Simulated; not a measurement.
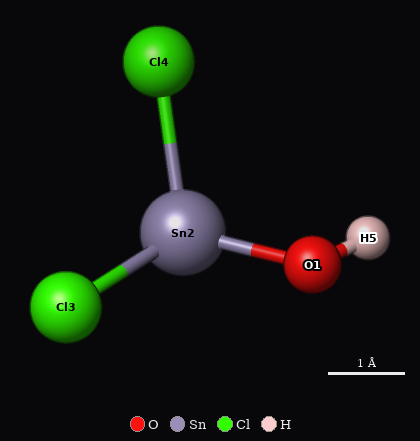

**Figure 1.** The starting structure (ball-and-stick view, seen at a tilt; atoms are numbered from 1 in the order of the input). Sticks mark near contacts. Bond lengths as drawn: Cl–Sn 2.28 to 2.30 Å, H–O 0.96 Å and O–Sn 1.93 Å.

SnHCl2O: geometry relaxation

The run: geometry relaxation of SnHCl2O, multiplicity 2. Method and program: PBE0/def2-SVP, UKS, core potentials def2-SVP.

Figures and captions count atoms from 1; the log counts them from 0 in places.

### The input
```yaml
crystal:
  periodic: [false, false, false]
  atoms:
    - {symbol: O, position_ang: [-0.674300, 0.477500, 1.363600]}
    - {symbol: Sn, position_ang: [0.251900, -0.201000, -0.189900]}
    - {symbol: Cl, position_ang: [1.931200, -1.529700, 0.595300]}
    - {symbol: Cl, position_ang: [-1.175400, -1.411300, -1.519500]}
    - {symbol: H, position_ang: [-1.396100, 1.074500, 1.143600]}
basis:
  gaussian: {orbitals: def2-SVP}
magnetization: {spin_polarized: true, initial_magnetization: 1}
relax: {}
hamiltonian: {xc: pbe0}
```

Launched with:
```bash
dft run run.yaml --threads 1 --pin off --max-ram 3480MiB --events-out events.jsonl --progress --plain --runs-dir runs
```

### Output
```
The last accepted step is kept in runs//last_step.txt (removed where the run ends without a failure and the disk answers)
Functional definition: PBE0
  name "PBE0"
  parameter a = 0.25
  parameter kappa = 0.804
  parameter beta = 0.06672455060314922
  exchange = (1 - a)*pbe_x(kappa = kappa, mu = beta*pi^2/3) + a*exact_x
  correlation = pbe_c(beta = beta)
903 factors; integrals over basis functions are off by at most 2.3e-4 eV
mean field evaluation 1: about -32916.9508 eV, gradient 3.7e1 eV
mean field evaluation 2: about -32883.4874 eV, gradient 9.1e1 eV
mean field evaluation 4: about -32922.1096 eV, gradient 5.5e0 eV
mean field evaluation 8: about -32922.2751 eV, gradient 8.1e-2 eV
mean field evaluation 16: about -32922.2752 eV, gradient 4.9e-5 eV
mean field -32922.27521513 eV, -1209.8712986363 hartree, gradient 4.9e-5 eV, S^2 0.753663; 0 other end points of the search recorded, 0 dependent functions left out
the calculation of the forces begins
reference -32922.27523991 eV, -1209.8712995472 hartree; 33, 32 occupied and 48, 49 virtual orbitals, 903 factors
relax step   1: F+E_penalty+E_count = -32922.27521513 eV  Δ(F+E_penalty+E_count) = +0.000e0 eV  max|allowed force component| = 1.159e0 eV/Å  Δτ_max = 0.0000 Å  (28 SCF iters, accepted)
these checks for a lower state are left out or cut short: starts, cluster_reference, orbital_swaps, neighbouring_geometries, increment
903 factors; integrals over basis functions are off by at most 2.3e-4 eV
mean field -32922.42306263 eV, -1209.8767319316 hartree, gradient 1.2e-5 eV, S^2 0.755184; 0 other end points of the search recorded, 0 dependent functions left out
the calculation of the forces begins
reference -32922.42308723 eV, -1209.8767328358 hartree; 33, 32 occupied and 48, 49 virtual orbitals, 903 factors
relax step   2: F+E_penalty+E_count = -32922.42306263 eV  Δ(F+E_penalty+E_count) = -1.478e-1 eV  max|allowed force component| = 2.935e-1 eV/Å  Δτ_max = 0.1019 Å  (33 SCF iters, accepted)
these checks for a lower state are left out or cut short: starts, cluster_reference, orbital_swaps, neighbouring_geometries, increment
903 factors; integrals over basis functions are off by at most 2.3e-4 eV
mean field -32922.42940555 eV, -1209.8769650298 hartree, gradient 2.4e-5 eV, S^2 0.755096; 0 other end points of the search recorded, 0 dependent functions left out
the calculation of the forces begins
reference -32922.42943008 eV, -1209.8769659314 hartree; 33, 32 occupied and 48, 49 virtual orbitals, 903 factors
relax step   3: F+E_penalty+E_count = -32922.42940555 eV  Δ(F+E_penalty+E_count) = -6.343e-3 eV  max|allowed force component| = 2.019e-1 eV/Å  Δτ_max = 0.0558 Å  (31 SCF iters, accepted)
these checks for a lower state are left out or cut short: starts, cluster_reference, orbital_swaps, neighbouring_geometries, increment
903 factors; integrals over basis functions are off by at most 2.3e-4 eV
mean field evaluation 32: about -32922.3474 eV, gradient 2.7e0 eV
mean field -32922.43122912 eV, -1209.8770320449 hartree, gradient 6.0e-6 eV, S^2 0.755060; 0 other end points of the search recorded, 0 dependent functions left out
the calculation of the forces begins
reference -32922.43125357 eV, -1209.8770329434 hartree; 33, 32 occupied and 48, 49 virtual orbitals, 903 factors
relax step   4: F+E_penalty+E_count = -32922.43122912 eV  Δ(F+E_penalty+E_count) = -1.824e-3 eV  max|allowed force component| = 2.998e-1 eV/Å  Δτ_max = 0.0631 Å  (35 SCF iters, accepted)
these checks for a lower state are left out or cut short: starts, cluster_reference, orbital_swaps, neighbouring_geometries, increment
903 factors; integrals over basis functions are off by at most 2.3e-4 eV
mean field -32922.43277642 eV, -1209.8770889069 hartree, gradient 1.9e-5 eV, S^2 0.755023; 0 other end points of the search recorded, 0 dependent functions left out
the calculation of the forces begins
reference -32922.43280082 eV, -1209.8770898036 hartree; 33, 32 occupied and 48, 49 virtual orbitals, 903 factors
relax step   5: F+E_penalty+E_count = -32922.43277642 eV  Δ(F+E_penalty+E_count) = -1.547e-3 eV  max|allowed force component| = 1.137e-1 eV/Å  Δτ_max = 0.0277 Å  (35 SCF iters, accepted)
these checks for a lower state are left out or cut short: starts, cluster_reference, orbital_swaps, neighbouring_geometries, increment
903 factors; integrals over basis functions are off by at most 2.3e-4 eV
mean field -32922.43202819 eV, -1209.8770614099 hartree, gradient 2.1e-5 eV, S^2 0.755007; 0 other end points of the search recorded, 0 dependent functions left out
the calculation of the forces begins
reference -32922.43205260 eV, -1209.8770623072 hartree; 33, 32 occupied and 48, 49 virtual orbitals, 903 factors
relax step   6: F+E_penalty+E_count = -32922.43202819 eV  Δ(F+E_penalty+E_count) = +7.482e-4 eV  max|allowed force component| = 5.493e-2 eV/Å  Δτ_max = 0.0283 Å  (35 SCF iters, rejected (line search))
these checks for a lower state are left out or cut short: starts, cluster_reference, orbital_swaps, neighbouring_geometries, increment
903 factors; integrals over basis functions are off by at most 2.3e-4 eV
mean field -32922.43317773 eV, -1209.8771036547 hartree, gradient 1.9e-5 eV, S^2 0.755005; 0 other end points of the search recorded, 0 dependent functions left out
the calculation of the forces begins
reference -32922.43320211 eV, -1209.8771045509 hartree; 33, 32 occupied and 48, 49 virtual orbitals, 903 factors
relax step   7: F+E_penalty+E_count = -32922.43317773 eV  Δ(F+E_penalty+E_count) = -4.013e-4 eV  max|allowed force component| = 9.418e-3 eV/Å  Δτ_max = 0.0139 Å  (35 SCF iters, accepted)
these checks for a lower state are left out or cut short: starts, cluster_reference, orbital_swaps, neighbouring_geometries, increment
903 factors; integrals over basis functions are off by at most 2.3e-4 eV
mean field evaluation 64: about -32922.4333 eV, gradient 3.4e-4 eV
mean field -32922.43331582 eV, -1209.8771087295 hartree, gradient 2.0e-5 eV, S^2 0.754989; 0 other end points of the search recorded, 0 dependent functions left out
the calculation of the forces begins
reference -32922.43334018 eV, -1209.8771096250 hartree; 33, 32 occupied and 48, 49 virtual orbitals, 903 factors
relax step   8: F+E_penalty+E_count = -32922.43331582 eV  Δ(F+E_penalty+E_count) = -1.381e-4 eV  max|allowed force component| = 5.014e-3 eV/Å  Δτ_max = 0.0160 Å  (35 SCF iters, accepted)
these checks for a lower state are left out or cut short: starts, cluster_reference, orbital_swaps, neighbouring_geometries, increment
903 factors; integrals over basis functions are off by at most 2.3e-4 eV
mean field -32922.43336040 eV, -1209.8771103679 hartree, gradient 2.0e-5 eV, S^2 0.754974; 0 other end points of the search recorded, 0 dependent functions left out
the calculation of the forces begins
reference -32922.43338474 eV, -1209.8771112625 hartree; 33, 32 occupied and 48, 49 virtual orbitals, 903 factors
relax step   9: F+E_penalty+E_count = -32922.43336040 eV  Δ(F+E_penalty+E_count) = -4.458e-5 eV  max|allowed force component| = 1.427e-2 eV/Å  Δτ_max = 0.0155 Å  (35 SCF iters, accepted)
these checks for a lower state are left out or cut short: starts, cluster_reference, orbital_swaps, neighbouring_geometries, increment
903 factors; integrals over basis functions are off by at most 2.3e-4 eV
mean field -32922.43336262 eV, -1209.8771104494 hartree, gradient 1.8e-5 eV, S^2 0.754973; 0 other end points of the search recorded, 0 dependent functions left out
the calculation of the forces begins
reference -32922.43338696 eV, -1209.8771113440 hartree; 33, 32 occupied and 48, 49 virtual orbitals, 903 factors
relax step  10: F+E_penalty+E_count = -32922.43336262 eV  Δ(F+E_penalty+E_count) = -2.218e-6 eV  max|allowed force component| = 2.229e-3 eV/Å  Δτ_max = 0.0003 Å  (23 SCF iters, accepted)
903 factors; integrals over basis functions are off by at most 2.3e-4 eV
mean field evaluation 96: about -32922.4334 eV, gradient 9.0e-5 eV
```

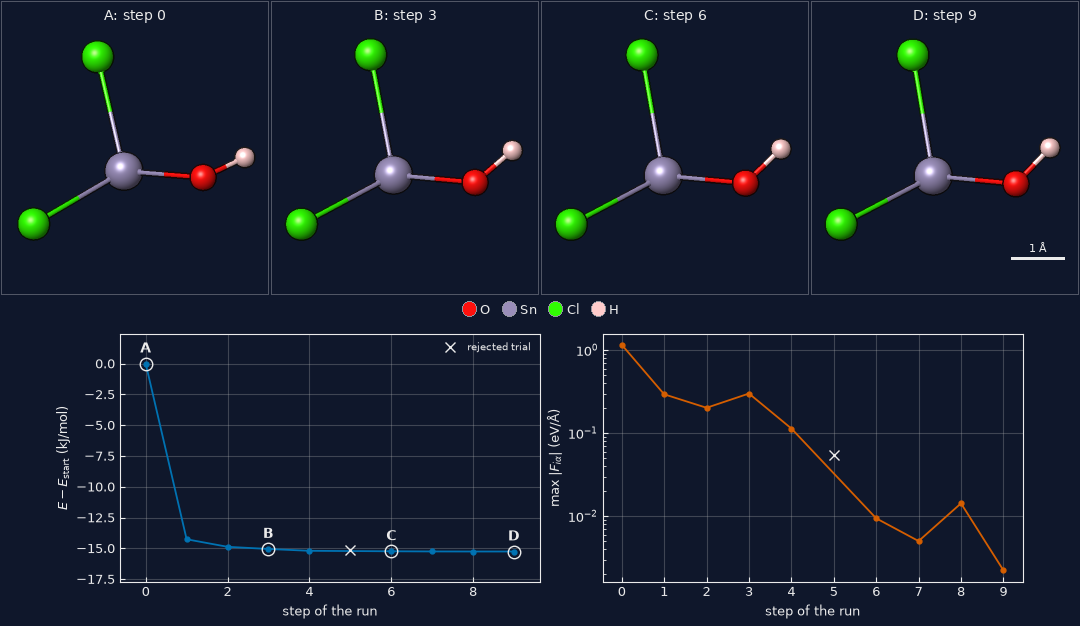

**Figure 2.** Frames of the relaxation (ball-and-stick view, seen at a tilt) above the curves, on which the letters mark them (the first geometry is step 0 here and step 1 in the log).

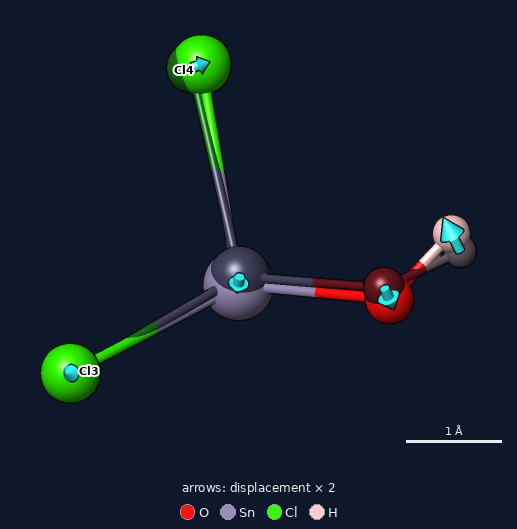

**Figure 3.** Start (faint) and end (solid) with the displacements as teal arrows, magnified 2 times (ball-and-stick view, seen at a tilt). The two geometries are laid on each other by the best rigid fit. The largest move after the best rigid fit is that of H5, 0.23 Å. By element the largest moves are H 0.23 Å, O 0.16 Å, Sn 0.14 Å, Cl 0.11 Å. Among the contacts that change: Sn2–Cl3 2.281 → 2.363 Å, Sn2–Cl4 2.296 → 2.377 Å, O1–Sn2 1.932 → 1.990 Å, O1–H5 0.962 → 0.968 Å. Among the angles that change: O1–Sn2–Cl4 110.7° → 106.7°. After 9 geometry steps the energy has fallen by 15.3 kJ/mol. Largest force component: 1.2 eV/Å at the start, 0.0022 eV/Å at the end. The line search rejected the trial step at point 5 (counted from 0) and went back. (Atoms are counted from 1 in the order of the input.)

```
mean field -32922.43336262 eV, -1209.8771104494 hartree, gradient 1.8e-5 eV, S^2 0.754973; 1 other end points of the search recorded, 0 dependent functions left out
the calculation of the forces begins
reference -32922.43338696 eV, -1209.8771113440 hartree; 33, 32 occupied and 48, 49 virtual orbitals, 903 factors
Total energy: -32922.43338696 eV, -1209.8771113440 hartree
Atom 0 at    -0.596291     0.619394     1.339142 Å, force    -0.002229     0.000746     0.000467 eV/Å
Atom 1 at     0.347776    -0.124122    -0.246973 Å, force     0.000568    -0.000438    -0.000887 eV/Å
Atom 2 at     1.953028    -1.602413     0.659212 Å, force    -0.000341     0.000195    -0.000080 eV/Å
Atom 3 at    -1.262917    -1.359118    -1.483386 Å, force     0.000131     0.000073     0.000216 eV/Å
Atom 4 at    -1.504296     0.876260     1.125104 Å, force     0.001871    -0.000575     0.000283 eV/Å
Dipole moment:    -0.121427     0.496379    -0.222029 e Å
```

### Trajectory as extended XYZ (Å, eV, eV/Å), 10 frames, from step=1 to step=10
```
5
Properties=species:S:1:pos:R:3:forces:R:3 step=1 energy=-32922.27522
O    -0.6743    0.4775    1.3636   -0.4954   0.2603   1.1269
Sn    0.2519   -0.2010   -0.1899    0.6373   1.1588  -1.0025
Cl    1.9312   -1.5297    0.5953    0.8488  -0.8024   0.5093
Cl   -1.1754   -1.4113   -1.5195   -0.8035  -0.7159  -0.6351
H    -1.3961    1.0745    1.1436   -0.1872   0.0992   0.0015
5
Properties=species:S:1:pos:R:3:forces:R:3 step=2 energy=-32922.42306
O    -0.6578    0.5095    1.3722   -0.1332   0.1378   0.1188
Sn    0.2958   -0.1275   -0.2452    0.0898  -0.2935  -0.1408
Cl    1.9566   -1.5774    0.6365   -0.1302   0.1279  -0.0660
Cl   -1.2188   -1.4432   -1.5453    0.0999   0.1203   0.0910
H    -1.4384    1.0487    1.1748    0.0737  -0.0924  -0.0030
5
Properties=species:S:1:pos:R:3:forces:R:3 step=3 energy=-32922.42941
O    -0.6337    0.5393    1.3687   -0.2019   0.1420  -0.0148
Sn    0.3111   -0.1313   -0.2481    0.0100  -0.0442  -0.0247
Cl    1.9492   -1.5808    0.6407   -0.0043   0.0105  -0.0041
Cl   -1.2272   -1.4183   -1.5259    0.0049   0.0255   0.0113
H    -1.4621    1.0011    1.1578    0.1914  -0.1339   0.0323
5
Properties=species:S:1:pos:R:3:forces:R:3 step=4 energy=-32922.43123
O    -0.6120    0.5762    1.3598   -0.2992   0.1342  -0.0844
Sn    0.3278   -0.1301   -0.2473   -0.0084   0.0113   0.0040
Cl    1.9511   -1.5901    0.6483    0.0142  -0.0118   0.0063
Cl   -1.2435   -1.3914   -1.5078   -0.0065   0.0064   0.0035
H    -1.4861    0.9455    1.1401    0.2998  -0.1400   0.0705
5
Properties=species:S:1:pos:R:3:forces:R:3 step=5 energy=-32922.43278
O    -0.6054    0.5915    1.3518   -0.1137   0.0515  -0.0284
Sn    0.3356   -0.1255   -0.2488   -0.0053  -0.0041   0.0028
Cl    1.9490   -1.5945    0.6527    0.0132  -0.0056   0.0026
Cl   -1.2497   -1.3804   -1.4978   -0.0047   0.0068  -0.0008
H    -1.4922    0.9189    1.1353    0.1105  -0.0486   0.0238
5
Properties=species:S:1:pos:R:3:forces:R:3 step=6 energy=-32922.43203 accepted=F
O    -0.6051    0.6195    1.3473   -0.0068  -0.0310   0.0014
Sn    0.3361   -0.1353   -0.2373   -0.0029   0.0549  -0.0279
Cl    1.9610   -1.6058    0.6459   -0.0152  -0.0022   0.0231
Cl   -1.2495   -1.3760   -1.5010   -0.0098  -0.0003   0.0222
H    -1.5053    0.9076    1.1382    0.0347  -0.0215  -0.0189
5
Properties=species:S:1:pos:R:3:forces:R:3 step=7 energy=-32922.43318
O    -0.6041    0.5999    1.3474   -0.0051   0.0078   0.0006
Sn    0.3395   -0.1270   -0.2469   -0.0021   0.0013   0.0000
Cl    1.9535   -1.5970    0.6549    0.0008  -0.0015   0.0011
Cl   -1.2557   -1.3721   -1.4933   -0.0012   0.0019   0.0005
H    -1.4960    0.9062    1.1310    0.0076  -0.0094  -0.0023
5
Properties=species:S:1:pos:R:3:forces:R:3 step=8 energy=-32922.43332
O    -0.6001    0.6099    1.3433   -0.0037   0.0035   0.0015
Sn    0.3436   -0.1262   -0.2466    0.0010   0.0009  -0.0020
Cl    1.9541   -1.5997    0.6572   -0.0022   0.0000   0.0001
Cl   -1.2599   -1.3652   -1.4886    0.0003   0.0007   0.0016
H    -1.5005    0.8912    1.1278    0.0046  -0.0050  -0.0011
5
Properties=species:S:1:pos:R:3:forces:R:3 step=9 energy=-32922.43336
O    -0.5962    0.6194    1.3392   -0.0143   0.0041  -0.0015
Sn    0.3477   -0.1241   -0.2469    0.0010  -0.0015  -0.0019
Cl    1.9531   -1.6025    0.6591   -0.0008   0.0007  -0.0002
Cl   -1.2628   -1.3593   -1.4835    0.0005   0.0006   0.0008
H    -1.5044    0.8765    1.1252    0.0136  -0.0039   0.0029
5
Properties=species:S:1:pos:R:3:forces:R:3 step=10 energy=-32922.43336
O    -0.5963    0.6194    1.3391   -0.0022   0.0007   0.0005
Sn    0.3478   -0.1241   -0.2470    0.0006  -0.0004  -0.0009
Cl    1.9530   -1.6024    0.6592   -0.0003   0.0002  -0.0001
Cl   -1.2629   -1.3591   -1.4834    0.0001   0.0001   0.0002
H    -1.5043    0.8763    1.1251    0.0019  -0.0006   0.0003
```

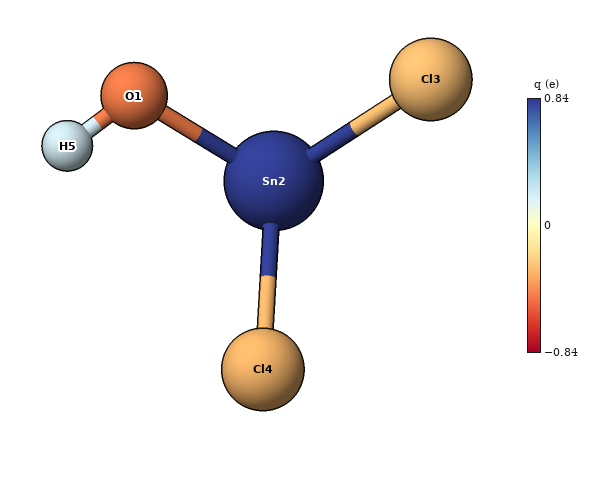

**Figure 4.** Mulliken charges, as the colour of each atom (ball-and-stick view, seen on its broad side; atoms are numbered from 1 in the order of the input). By element: O −0.45, Sn +0.80, Cl −0.29 to −0.26 and H +0.20 e.

### Results in brief

```tsv
quantity	value
outcome	converged
total energy	−1209.877111 hartree
basis functions	81
largest force	0.002 eV/Å
⟨S²⟩	0.755
SCF solution under orbital rotations	stable
dipole moment	2.68 D
hardware	1 thread of Arm Neoverse N1, 24 GiB of memory available, shared host
wall time	1.9 min
peak memory	0.26 GiB
```
